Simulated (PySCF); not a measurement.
Run report: C7H14P (charge +1), excited-state calculation

- system: C7H14P, charge +1
- method: TDDFT CAM-B3LYP/def2-SVPD, vertical, gas phase, core orbitals frozen in the response (PySCF 2.14.0)

The geometry comes from this level: PBE0-D3(BJ)/def2-SVP. It belongs to a series of runs on one base structure; here: C3H6OH replaced by isopropenyl.

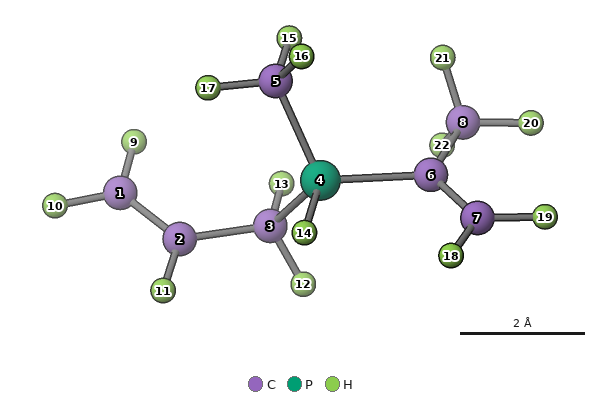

Fig. 1: The structure (ball-and-stick view, seen at a tilt; atoms are numbered from 1 in the order of the input). Bond lengths as drawn: C–C 1.33 to 1.50 Å, C–H 1.09 to 1.10 Å, C–P 1.80 to 1.82 Å and H–P 1.41 Å.

Input file
```
{"job": {"kind": "uv", "xc": "CAM-B3LYP", "basis": "def2-SVPD", "ip": true}, "charge": 1, "multiplicity": 1}
C      3.388134    -0.246390     0.237944
C      2.400214    -0.731246    -0.516139
C      1.023020    -1.028300    -0.001981
P     -0.180759     0.209678    -0.579730
C      0.281552     1.836794     0.029326
C     -1.867879    -0.225023    -0.139043
C     -2.735430    -0.442873    -1.136802
C     -2.181340    -0.322598     1.324499
H      3.256444    -0.041684     1.305559
H      4.378648    -0.060388    -0.184279
H      2.578890    -0.943876    -1.576493
H      0.648021    -2.007500    -0.345143
H      0.983287    -1.020345     1.099961
H     -0.113258     0.237417    -1.988308
H      0.198287     1.854432     1.125952
H     -0.388432     2.594489    -0.401226
H      1.322322     2.047114    -0.257229
H     -2.458559    -0.362118    -2.191742
H     -3.773515    -0.714629    -0.919404
H     -3.241010    -0.573517     1.467309
H     -1.987714     0.625518     1.851295
H     -1.583320    -1.105519     1.818721
```

The first line tells a small driver script what to run in PySCF; the rest is the geometry in Å.

Launch command:
```bash
OMP_NUM_THREADS=1 python <driver script> task.json out
```

Output
```
coarse grid: 17912 points
cycle   1  E = -615.6461172053  dE =  1.142e+00  |g| = 4.110e-01  |ddm| = 8.381e+00
cycle   2  E = -615.6638276482  dE = -1.771e-02  |g| = 3.652e-01  |ddm| = 1.901e+00
cycle   3  E = -615.6990087332  dE = -3.518e-02  |g| = 6.559e-02  |ddm| = 9.062e-01
cycle   4  E = -615.6998785322  dE = -8.698e-04  |g| = 3.872e-02  |ddm| = 1.546e-01
cycle   5  E = -615.7002471290  dE = -3.686e-04  |g| = 2.760e-03  |ddm| = 6.811e-02
cycle   6  E = -615.7002495901  dE = -2.461e-06  |g| = 1.476e-03  |ddm| = 1.262e-02
final grid: 165592 points
cycle   7  E = -615.7969083987  dE = -4.200e-05  |g| = 4.174e-03  |ddm| = 1.246e-01
cycle   8  E = -615.7969094594  dE = -1.061e-06  |g| = 3.808e-03  |ddm| = 1.860e-02
cycle   9  E = -615.7969131545  dE = -3.695e-06  |g| = 5.665e-04  |ddm| = 7.023e-03
cycle  10  E = -615.7969132270  dE = -7.257e-08  |g| = 1.975e-04  |ddm| = 1.275e-03
cycle  11  E = -615.7969132373  dE = -1.027e-08  |g| = 3.693e-05  |ddm| = 4.826e-04
cycle  12  E = -615.7969132377  dE = -4.125e-10  |g| = 6.574e-06  |ddm| = 1.176e-04
```

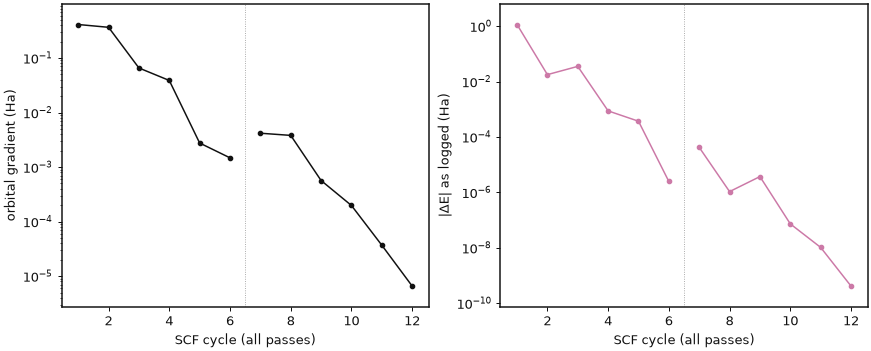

Fig. 2: Convergence of the self-consistent field: orbital gradient and size of the energy change against the SCF cycle. The dotted line marks the change from a coarse to the final integration grid. The first 6 cycles use a coarse grid, the final grid takes over at cycle 7, and the field converges after 12 cycles in all.

```
converged SCF energy = -615.7969132377

Static polarisability (au): isotropic 103.738, principal 83.535 92.846 134.833

Singlet excitations
state   eV       nm        f      main configurations
  1   6.6885    185.4   0.48869   H->L 0.80
  2   7.0907    174.9   0.03480   H->L+1 0.82
  3   7.1682    173.0   0.20763   H-1->L 0.79
  4   7.4308    166.9   0.04121   H->L+2 0.74
  5   7.6062    163.0   0.02841   H-2->L 0.27, H-3->L 0.21, H-1->L+1 0.15
  6   7.7399    160.2   0.04451   H->L+4 0.19, H-2->L 0.14, H-3->L 0.14
  7   7.8244    158.5   0.01400   H->L+4 0.33, H-1->L+1 0.23, H->L+2 0.12
  8   7.8969    157.0   0.00279   H->L+3 0.36, H->L+5 0.15, H->L+4 0.13
  9   8.0454    154.1   0.00124   H-2->L+1 0.35, H-1->L+2 0.14, H-3->L+1 0.10
 10   8.0912    153.2   0.02793   H->L+3 0.26, H-1->L+5 0.18, H->L+5 0.13

Triplet excitations (Tamm-Dancoff, eV): 4.1434 4.2480 6.7251 7.2407
Vertical ionisation energy (delta-SCF) = 13.6969 eV
Vertical electron affinity (delta-SCF) = 3.3090 eV
```

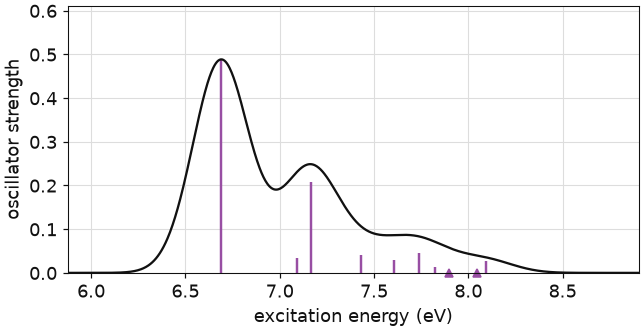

Fig. 3: Computed excitations as sticks (degenerate states added up, dark ones marked on the axis), with a Gaussian envelope of 0.35 eV full width at half maximum, scaled to the tallest. Of the 10 states the lowest lies at 6.69 eV (f = 0.489); the strongest line is at 6.69 eV, or 185 nm (f = 0.489).

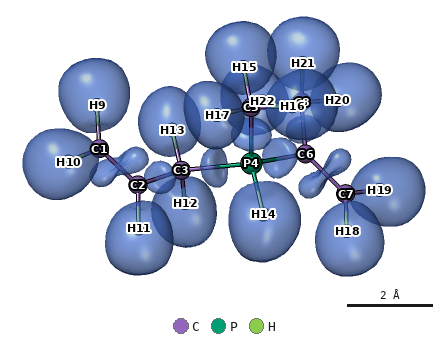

Fig. 4: Isosurface of the electron localisation function at 0.85 (blue), seen at a tilt. Core shells and regions of very low density are left out. The ELF exceeds this value in four regions between bonded C–C atoms (shared pairs), three regions between bonded C–P atoms (shared pairs) and 14 regions around hydrogen nuclei. Values along some short contacts: C–C (1.33 Å): the ELF peaks at about 0.95 between the atoms (a double or triple bond). C–P (1.80 Å): the ELF peaks at about 0.95 between the atoms, as expected for localised, shared-pair bonding.

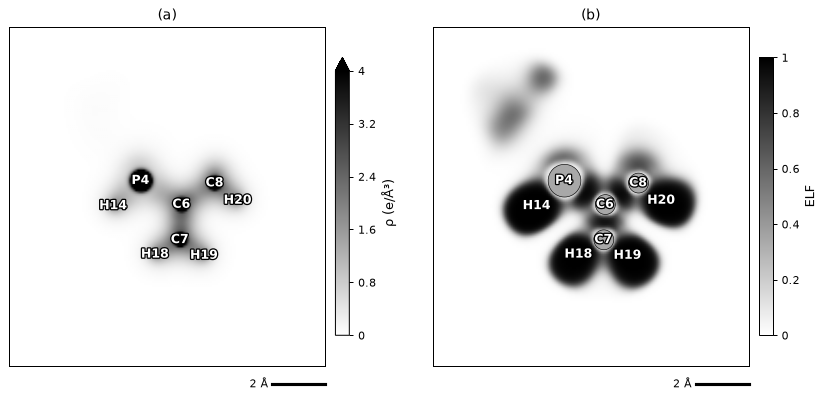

Fig. 5: (a) total electron density; (b) electron localisation function on the plane of atoms C7, C6 and C8. Grey discs, where drawn, cover atomic cores. The section cuts through P, C and H sites. C–C (1.34 Å): ρ at the midpoint is about 2.3 e/Å³; the ELF peaks at about 0.95 between the atoms (a double or triple bond). C–C (1.50 Å): ρ at the midpoint is about 1.7 e/Å³; the ELF peaks at about 0.95 between the atoms, as expected for localised, shared-pair bonding. P–H (1.41 Å): ρ is about 1.1 e/Å³ halfway; the ELF climbs to about 1 towards the hydrogen.

Summary

- outcome: converged
- total energy: −615.796913 hartree
- HOMO: −12.92 eV
- LUMO: −3.90 eV
- mean polarisability: 103.74 a.u.
- vertical ionisation energy: 13.70 eV
- vertical electron affinity: 3.31 eV
- lowest singlet excitation: 6.69 eV
- hardware: 1 CPU thread, shared host
- wall time: 3.7 min
- peak memory: 1.5 GiB

Hardware used: one thread of AMD EPYC 9R45. The machine was shared with other jobs.
